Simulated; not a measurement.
# STM images of three layers of 1T-TiS₂

Constant-current images of three layers of 1T-TiS₂, simulated with r²SCAN-D4, 24 × 24 k-points in the plane, at a sample bias of −2 V and +2 V. Heights count from the topmost atom.

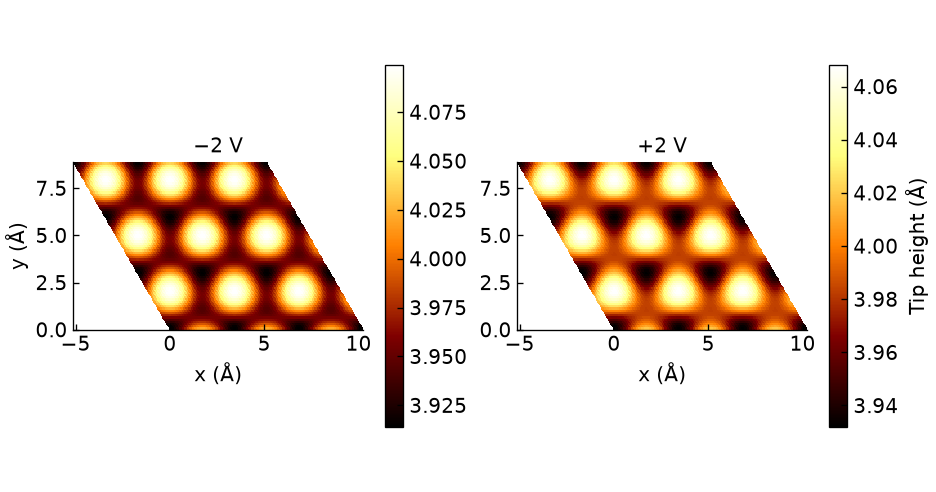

At −2 V, where electrons tunnel out of filled states of the sample, the tip stands highest over an S atom of the outermost layer, and its height varies by 0.19 Å. At +2 V, where electrons tunnel into empty states of the sample, the tip stands highest over an S atom of the outermost layer, and its height varies by 0.14 Å. Both polarities show the maximum at the same kind of site. The images rest on the density of states at the tip's centre (Tersoff–Hamann), without a real tip's shape or forces.

Measured cost: 3.4 min on 4 threads of Arm Neoverse N1, shared host (SCF and DOS, r2SCAN-D4, TiS2, 9 atoms, k-mesh 24×24×1, cutoff 500 eV).
